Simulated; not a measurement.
**Single-point calculation of CHClFGeN (charge −1)**

CHClFGeN, charge −1, multiplicity 2, computed with B3LYP/def2-SVP, UKS.

The geometry was optimised with B3LYP/def2-SVP.

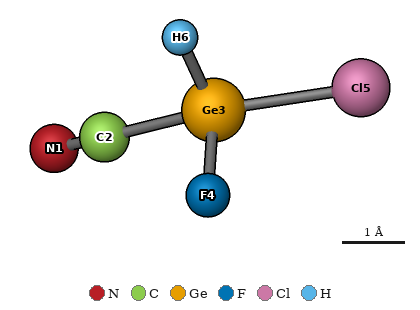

Figure 1. The structure (ball-and-stick view, seen at a tilt; atoms are numbered from 1 in the order of the input). Sticks mark near contacts. Bond lengths as drawn: Cl–Ge 2.45 Å, C–Ge 2.09 Å, C–N 1.17 Å, F–Ge 1.78 Å and Ge–H 1.57 Å.

Input:
```yaml
basis:
  gaussian:
    orbitals: def2-SVP
crystal:
  periodic: [false, false, false]
  atoms:
    - {symbol: N, position_ang: [-0.895935, -2.628609, 0.433853]}
    - {symbol: C, position_ang: [-0.430350, -1.560347, 0.337062]}
    - {symbol: Ge, position_ang: [-0.040344, 0.430950, -0.168853]}
    - {symbol: F, position_ang: [1.694604, 0.175017, -0.480337]}
    - {symbol: Cl, position_ang: [-0.228705, 2.503123, -1.459323]}
    - {symbol: H, position_ang: [-0.057370, 1.015766, 1.291398]}
total_charge: -1
magnetization:
  spin_polarized: true
  initial_magnetization: 1
hamiltonian:
  xc: {name: B3LYP}
```

Machine: 1 thread of Arm Neoverse V2, 24 GiB of memory available, shared host.

Run as:
```bash
dft run molecule.yaml --threads 1 --pin off --max-ram 3480MiB --events-out events.jsonl --progress --plain --runs-dir runs
```

What the program printed:
```
Functional definition: B3LYP
  name "B3LYP"
  parameter a0 = 0.2
  parameter ax = 0.72
  parameter ac = 0.81
  exchange = (1 - a0 - ax)*slater_x + ax*b88_x + a0*exact_x
  correlation = (1 - ac)*vwn_rpa_c + ac*lyp_c
940 factors; integrals over basis functions are off by at most 1.3e-3 eV
mean field evaluation 1: about -74286.0307 eV, gradient 2.8e1 eV
mean field evaluation 2: about -74269.9755 eV, gradient 6.3e1 eV
mean field evaluation 4: about -74289.5902 eV, gradient 4.5e0 eV
mean field evaluation 8: about -74289.7341 eV, gradient 3.4e-1 eV
mean field evaluation 16: about -74289.7348 eV, gradient 1.1e-3 eV
mean field -74289.73477014 eV, -2730.0973974118 hartree, gradient 3.7e-5 eV, S^2 0.752825; 0 other end points of the search recorded, 0 dependent functions left out
reference -74289.73500233 eV, -2730.0974059447 hartree; 37, 36 occupied and 60, 61 virtual orbitals, 940 factors
Total energy: -74289.73500233 eV, -2730.0974059447 hartree
```

Key numbers:

```json
{"quantity": "outcome", "value": "converged"}
{"quantity": "total energy", "value": "−2730.097406 hartree"}
{"quantity": "basis functions", "value": "97"}
{"quantity": "⟨S²⟩", "value": "0.753"}
{"quantity": "SCF solution under orbital rotations", "value": "stable"}
{"quantity": "wall time", "value": "5.4 s"}
{"quantity": "peak memory", "value": "0.29 GiB"}
```
